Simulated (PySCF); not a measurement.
## BSi2Cl5O3: geometry relaxation

System: BSi2Cl5O3, SMILES ClB1O[Si](Cl)(Cl)O[Si](Cl)(Cl)O1.
Method: PBE0-D3(BJ)/def2-SVP geometry optimisation, gas phase (PySCF 2.14.0).

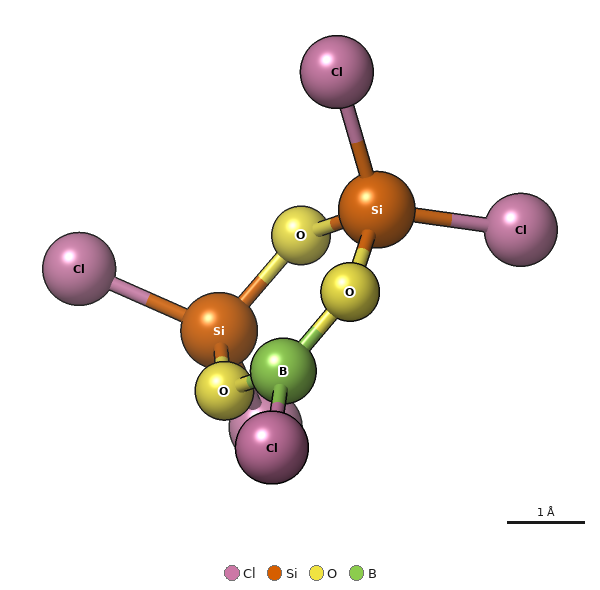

*The input geometry (ball-and-stick view, seen at a tilt).*

Bond lengths as drawn: B–Cl 1.71 Å, B–O 1.34 to 1.35 Å, Cl–Si 1.98 to 2.00 Å and O–Si 1.62 to 1.64 Å.

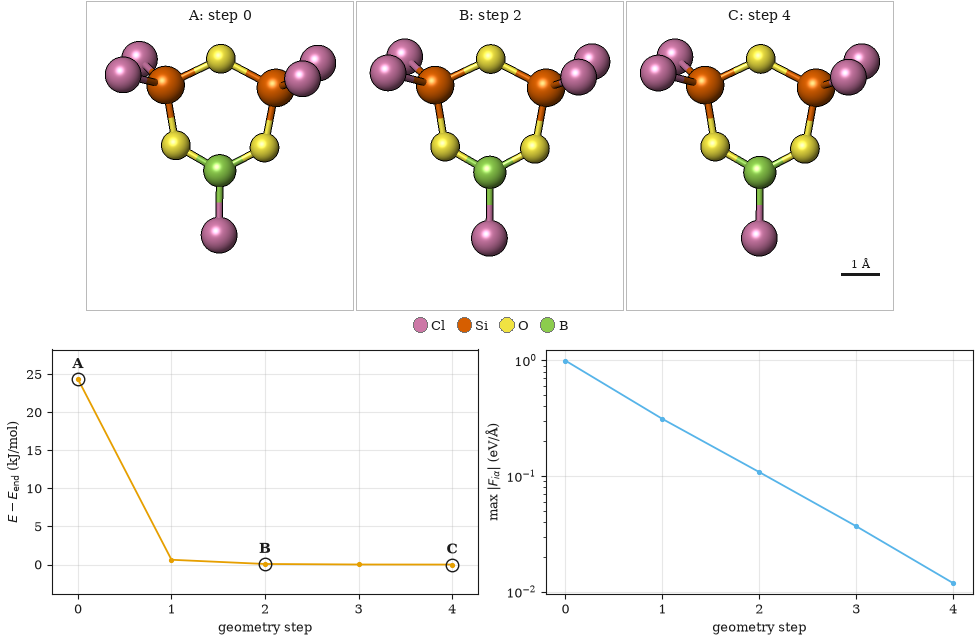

*Frames of the relaxation (ball-and-stick view, seen on its broad side) above the curves, on which the letters mark them (steps are counted from 0).*

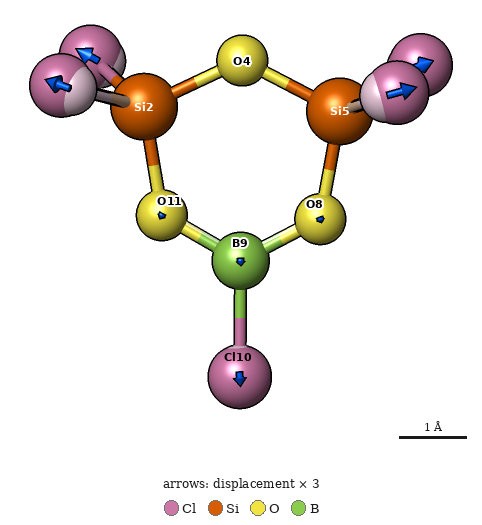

*Start (faint) and end (solid) with the displacements as blue arrows, magnified 3 times (ball-and-stick view, seen on its broad side). The two geometries are laid on each other by the best rigid fit.*

The atom that moves furthest after the best rigid fit is Cl7 (0.16 Å). Largest moves by element: Cl 0.16 Å, B 0.04 Å, O 0.04 Å, Si 0.01 Å. Distances before and after: Si2–Cl3 1.978 → 2.024 Å, B9–Cl10 1.714 → 1.751 Å, Si2–O11 1.625 → 1.655 Å, B9–O11 1.341 → 1.364 Å. Among the angles that change: Cl6–Si5–Cl7 117.8° → 110.7°, O4–Si5–Cl7 106.4° → 110.1°, Cl1–Si2–O4 107.0° → 110.1°. After 4 geometry steps the energy has fallen by 24.4 kJ/mol. The largest force component goes from 1 to 0.012 eV/Å. (Atoms are counted from 1 in the order of the input.)

The input and output of the run follow.

### Input
```
{"job": {"xc": "PBE0", "basis": "def2-SVP", "d3": "d3bj", "grid": 2, "kind": "geom", "shake": 0.01}, "charge": 0, "multiplicity": 1}
Cl     2.197766    -1.463055     1.694446
Si     0.331090    -0.840684     1.311300
Cl    -1.066640    -1.194014     2.665390
O      0.410128     0.776684     1.037828
Si     0.009667     1.548323    -0.357595
Cl    -1.576254     2.686523    -0.018061
Cl     1.661594     2.434698    -0.999243
O     -0.387475     0.401550    -1.426503
B     -0.459663    -0.936218    -1.247212
Cl    -0.934657    -1.919165    -2.568412
O     -0.152868    -1.523142    -0.081639
```

The first line tells a small driver script what to run in PySCF; the rest is the geometry in Å.

Run as:
```bash
OMP_NUM_THREADS=1 python <driver script> task.json out
```

### Output
```
step   0  E = -3128.71969546  max force = 0.019355
step   1  E = -3128.72873079  max force = 0.006073
step   2  E = -3128.72894167  max force = 0.002107
step   3  E = -3128.72896733  max force = 0.000718
step   4  E = -3128.72897054  max force = 0.000232
optimisation converged
```

### Trajectory as extended XYZ (Å, eV, eV/Å), 5 frames, from step=0 to step=4
```
11
Properties=species:S:1:pos:R:3:forces:R:3 step=0 energy=-85136.79938
Cl    2.1978   -1.4631    1.6945    0.3600  -0.3344   0.3838
Si    0.3311   -0.8407    1.3113    0.6112   0.8710  -0.2278
Cl   -1.0666   -1.1940    2.6654   -0.5736  -0.3454   0.9953
O     0.4101    0.7767    1.0378   -0.0842   0.0892   0.2791
Si    0.0097    1.5483   -0.3576    0.4395  -0.4001   0.9470
Cl   -1.5762    2.6865   -0.0181   -0.7112   0.8386   0.0719
Cl    1.6616    2.4347   -0.9992    0.7456   0.8365  -0.4316
O    -0.3875    0.4016   -1.4265   -0.4001  -0.3128  -0.8785
B    -0.4597   -0.9362   -1.2472    0.0780   0.2761  -0.1716
Cl   -0.9347   -1.9192   -2.5684   -0.3521  -0.6643  -0.9109
O    -0.1529   -1.5231   -0.0816   -0.1130  -0.8545  -0.0568
11
Properties=species:S:1:pos:R:3:forces:R:3 step=1 energy=-85137.04525
Cl    2.1680   -1.5589    1.8306   -0.1167   0.0638  -0.0532
Si    0.3352   -0.8524    1.3161    0.0246  -0.1231   0.1539
Cl   -1.0099   -1.2647    2.7825    0.0914   0.0601  -0.1302
O     0.4049    0.7702    1.0360   -0.0075   0.0090   0.0411
Si    0.0237    1.5575   -0.3606    0.0440   0.2163  -0.0518
Cl   -1.5462    2.8118   -0.0593    0.1214  -0.1160  -0.0184
Cl    1.6340    2.5921   -1.0445   -0.1381  -0.1016   0.0660
O    -0.3944    0.3938   -1.4590   -0.0402  -0.0190  -0.0412
B    -0.4637   -0.9557   -1.2854   -0.0596  -0.2318  -0.2140
Cl   -0.9631   -1.9677   -2.6465    0.1124   0.2356   0.3123
O    -0.1562   -1.5551   -0.0991   -0.0317   0.0068  -0.0645
11
Properties=species:S:1:pos:R:3:forces:R:3 step=2 energy=-85137.05098
Cl    2.1644   -1.5558    1.8279   -0.0379   0.0203  -0.0214
Si    0.3339   -0.8538    1.3155    0.0055  -0.0453   0.0723
Cl   -1.0135   -1.2558    2.7762    0.0329   0.0229  -0.0528
O     0.4048    0.7689    1.0359   -0.0013   0.0108   0.0194
Si    0.0255    1.5558   -0.3617    0.0247   0.0908  -0.0181
Cl   -1.5429    2.8042   -0.0592    0.0413  -0.0418  -0.0070
Cl    1.6332    2.5867   -1.0418   -0.0510  -0.0419   0.0257
O    -0.3940    0.3924   -1.4605   -0.0021   0.0371   0.0027
B    -0.4609   -0.9567   -1.2846   -0.0499  -0.0994  -0.1083
Cl   -0.9608   -1.9579   -2.6375    0.0345   0.0473   0.0800
O    -0.1571   -1.5571   -0.0995    0.0033  -0.0009   0.0077
11
Properties=species:S:1:pos:R:3:forces:R:3 step=3 energy=-85137.05168
Cl    2.1607   -1.5553    1.8239    0.0047  -0.0031  -0.0007
Si    0.3317   -0.8534    1.3153   -0.0078  -0.0111  -0.0012
Cl   -1.0175   -1.2497    2.7718   -0.0024   0.0015  -0.0014
O     0.4047    0.7696    1.0375    0.0010   0.0102   0.0068
Si    0.0274    1.5565   -0.3609    0.0046  -0.0007  -0.0090
Cl   -1.5387    2.8034   -0.0582   -0.0035   0.0018  -0.0008
Cl    1.6357    2.5819   -1.0387    0.0015  -0.0036  -0.0004
O    -0.3946    0.3936   -1.4602   -0.0140   0.0015  -0.0059
B    -0.4639   -0.9569   -1.2864    0.0248  -0.0057  -0.0007
Cl   -0.9532   -1.9629   -2.6330   -0.0111   0.0068  -0.0236
O    -0.1600   -1.5558   -0.1002    0.0022   0.0023   0.0369
11
Properties=species:S:1:pos:R:3:forces:R:3 step=4 energy=-85137.05177
Cl    2.1594   -1.5557    1.8262    0.0045  -0.0029   0.0018
Si    0.3308   -0.8533    1.3167   -0.0040   0.0024  -0.0056
Cl   -1.0199   -1.2477    2.7719   -0.0037  -0.0003   0.0022
O     0.4046    0.7698    1.0379   -0.0001   0.0022   0.0031
Si    0.0283    1.5558   -0.3615    0.0026  -0.0082  -0.0020
Cl   -1.5379    2.8029   -0.0604   -0.0042   0.0046  -0.0004
Cl    1.6372    2.5796   -1.0393    0.0063   0.0013  -0.0015
O    -0.3937    0.3925   -1.4604    0.0010   0.0045   0.0089
B    -0.4615   -0.9580   -1.2860   -0.0020   0.0039   0.0038
Cl   -0.9548   -1.9583   -2.6356   -0.0005  -0.0119  -0.0094
O    -0.1599   -1.5567   -0.0986    0.0002   0.0045  -0.0009
```

### Results in brief

```csv
quantity,value
outcome,converged
total energy,−3128.728971 hartree
dipole moment,0.89 D
hardware,"1 CPU thread, shared host"
wall time,2.4 min
peak memory,1.1 GiB
```

Hardware: one thread of Arm Neoverse V1. The machine was shared with other jobs.
